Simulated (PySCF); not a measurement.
**C₃H₉NO₂Si (SMILES CNC(=O)C[SiH2]O): density, localisation and related maps**

Input

```
{"job": {"kind": "uv", "xc": "B3LYP", "basis": "def2-SVPD", "nstates": 8, "ntriplets": 3}, "charge": 0, "multiplicity": 1}
C     -2.520807     0.692368     0.498603
N     -1.447840    -0.218379     0.182661
C     -0.221914     0.202875    -0.195375
O      0.047155     1.394933    -0.295300
C      0.796574    -0.860802    -0.429545
Si     2.239835    -0.556027     0.807984
O      2.469950     1.036664     0.875549
H     -3.382560     0.515116    -0.147469
H     -2.145486     1.700947     0.331555
H     -2.826755     0.587878     1.541720
H     -1.629344    -1.205448     0.265479
H      0.371155    -1.857478    -0.355205
H      1.193291    -0.730455    -1.434804
H      3.450227    -1.186556     0.295110
H      1.829565    -1.080063     2.113035
H      1.769357     1.573371     0.469556
```

Command:

```sh
OMP_NUM_THREADS=1 python probes_run.py task.json out
```

Geometry: GFN2-xTB.

These are results of PySCF 2.14.0, B3LYP/def2-SVPD, SCF density, gas phase, not measurements.

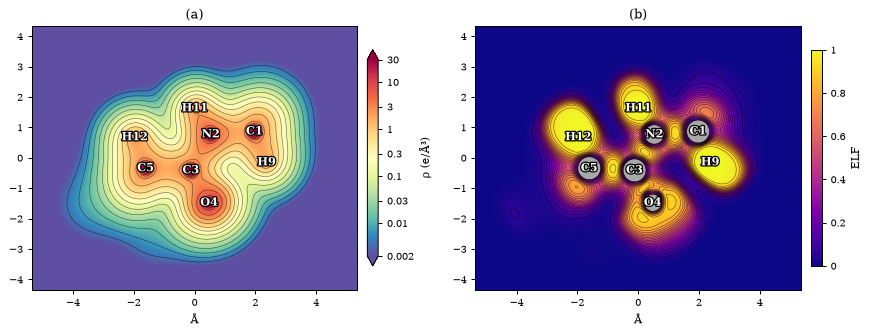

Figure 1. (a) electron density; (b) ELF on the plane of atoms N2, C1 and H9. Grey discs cover the atomic cores in the ELF map.

Question: Describe what can be read from this map.

Answer:
- The section cuts through C, N, O and H sites.
- C–O (1.23 Å): ρ is about 3.2 e/Å³ halfway; the ELF peaks at about 0.85 between the atoms; a short, multiple covalent bond.
- C–N (1.35 Å): ρ at the midpoint is about 2.4 e/Å³; the ELF peaks at about 0.95 between the atoms, as expected for a covalent bond.
- C–C (1.49 Å): ρ at the midpoint is about 1.8 e/Å³; the ELF peaks at about 0.95 between the atoms: localised, covalent bonding.
- C–N (1.44 Å): ρ is about 2 e/Å³ halfway; the ELF peaks at about 0.95 between the atoms (localised, covalent bonding).
- The ELF also peaks beside O4, away from the bonds: lone-pair regions.

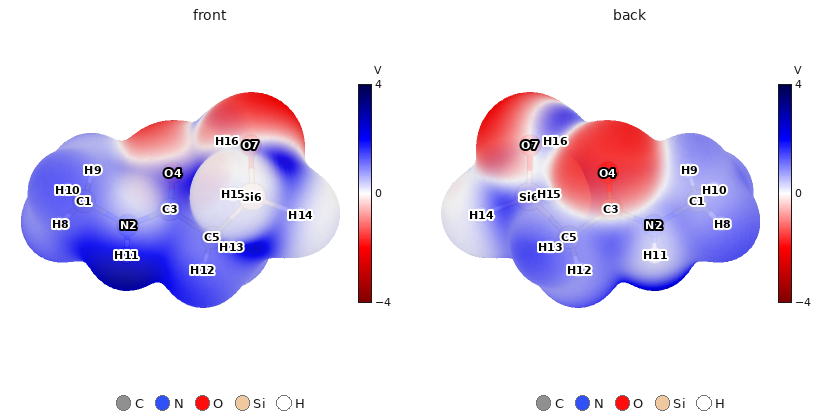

Figure 2. The molecular electrostatic potential painted on the density surface at 0.004 e/bohr³, seen from the front and from behind; the colour scale runs from red (negative) to blue (positive).

Question: Describe the electrostatic potential map.

Answer: The most negative region (about −2.0 V, or −46 kcal/mol for a unit charge) lies over O7, the most positive (about +3.0 V, or +69 kcal/mol for a unit charge) over H11. O7 is a likely acceptor of a hydrogen bond.

Question: What dipole moment does the calculation give?

Answer: Its dipole moment is 4.80 D.

Run time: the TDDFT B3LYP/def2-SVPD run behind this (16 atoms in its input) took 55 s of wall time on one thread of Arm Neoverse V1, with a peak memory of 0.86 GiB. The host was shared with other jobs.
